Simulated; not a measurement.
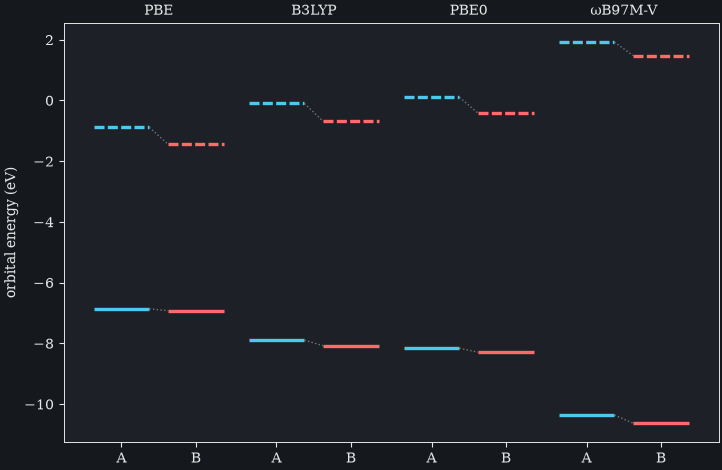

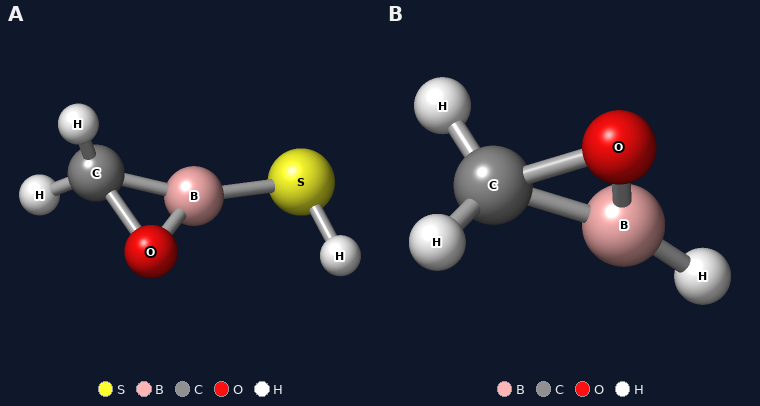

One change: A, CH₃BOS (SMILES SB1CO1), becomes B, CH₃BO (SMILES B1CO1). SH on B is replaced by H. HOMO (solid) and LUMO (dashed) computed in def2-TZVPP at PBE0-D4/def2-TZVP geometries, both minima by their frequencies, gas phase. Empty levels above zero depend strongly on the basis.

### What does the change do to HOMO and LUMO?

PBE: the HOMO falls by 0.06 eV, the LUMO falls by 0.55 eV, and the separation goes from 5.98 to 5.49 eV. B3LYP: the HOMO falls by 0.18 eV, the LUMO falls by 0.58 eV, and the separation goes from 7.80 to 7.39 eV. PBE0: the HOMO falls by 0.13 eV, the LUMO falls by 0.52 eV, and the separation goes from 8.26 to 7.87 eV. ωB97M-V: the HOMO falls by 0.27 eV, the LUMO falls by 0.44 eV, and the separation goes from 12.28 to 12.11 eV.

### Do the functionals agree on the effect?

They agree on the direction for both levels; the HOMO shift lies between −0.27 and −0.06 eV and the LUMO shift between −0.58 and −0.44 eV, while the separations themselves differ by up to 6.6 eV between functionals.
